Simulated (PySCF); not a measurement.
**C₃H₉PSi: density, localisation and related maps**

```xyz
14

Si    2.0701    0.2107   -0.2365
C     0.3189   -0.5228   -0.2622
C    -0.8584    0.4188   -0.5695
C    -1.8653   -0.2572    0.3665
P    -0.4868   -1.0599    1.3536
H     2.0767    1.3624    0.6704
H     2.3946    0.6540   -1.5948
H     3.0150   -0.8065    0.2215
H     0.2789   -1.3919   -0.9281
H    -1.1529    0.4635   -1.6201
H    -0.6421    1.4342   -0.2324
H    -2.4477   -1.0257   -0.1457
H    -2.5435    0.3941    0.9162
H    -0.1582    0.1259    2.0390
```

Geometry: GFN2-xTB.

These are results of PBE0/pcSseg-1, SCF density, gas phase, non-relativistic in PySCF, not measurements.

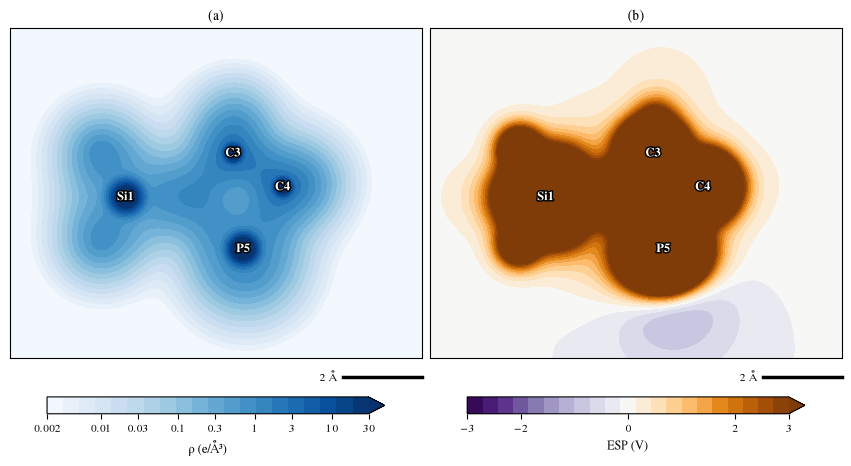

Figure 1. (a) total electron density; (b) molecular electrostatic potential on the plane of atoms C3, C4 and P5.

### Interpret the plot.

The section cuts through Si, C and P sites.
C–C (1.53 Å): ρ at the midpoint is about 1.6 e/Å³.
C–P (1.88 Å): ρ at the midpoint is about 1.1 e/Å³.
In this plane, outside the dense part of the molecule, the potential is most negative (−1.0 V) near P5.

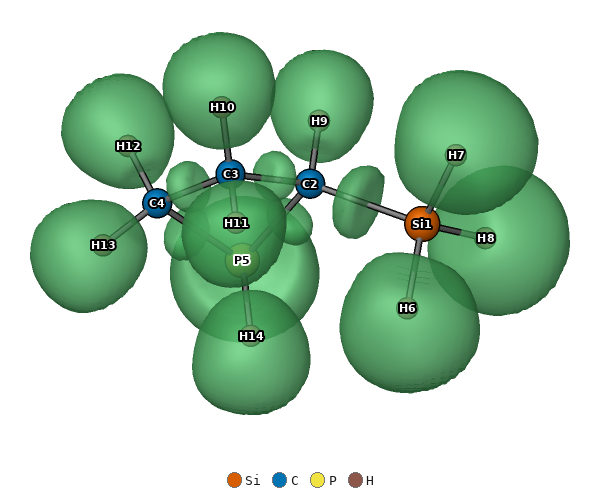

Figure 2. Isosurface of the electron localisation function at 0.85 (green), seen at a tilt. Only the valence region is drawn (cores and ρ < 0.01 e/Å³ removed).

### Where are the electrons localised?

The surface consists of two regions between bonded C–C atoms (shared pairs), two regions between bonded C–P atoms (shared pairs), one region between bonded C–Si atoms (shared pairs), nine regions around hydrogen nuclei and one lobe on P, pointing away from the bonds (lone pairs). Profiles from the grid: C–C (1.53 Å): the ELF peaks at about 0.95 between the atoms; a shared electron pair. C–P (1.88 Å): the ELF peaks at about 0.95 between the atoms; localised, covalent bonding.

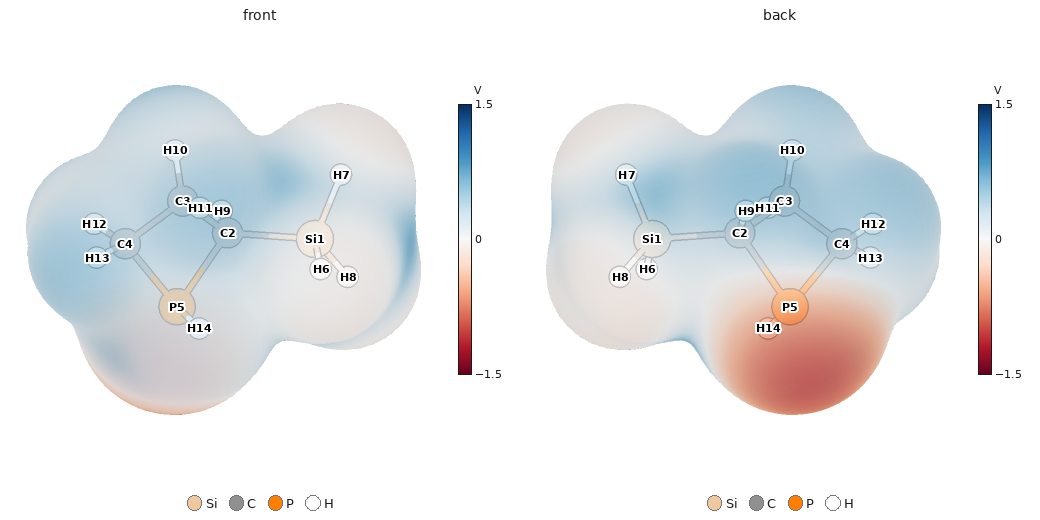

Figure 3. The electrostatic potential painted on the density surface at 0.001 e/bohr³, seen from the front and from behind; red is negative and blue positive.

### Where is the surface potential most negative and most positive?

The most negative region (about −1.0 V, or −23 kcal/mol for a unit charge) lies over P5, the most positive (about +0.7 V, or +16 kcal/mol for a unit charge) over Si1.

Timing: the PBE0/pcSseg-1 NMR shielding run behind this (14 atoms in its input) took 57 s of wall time on one thread (processor not recorded).
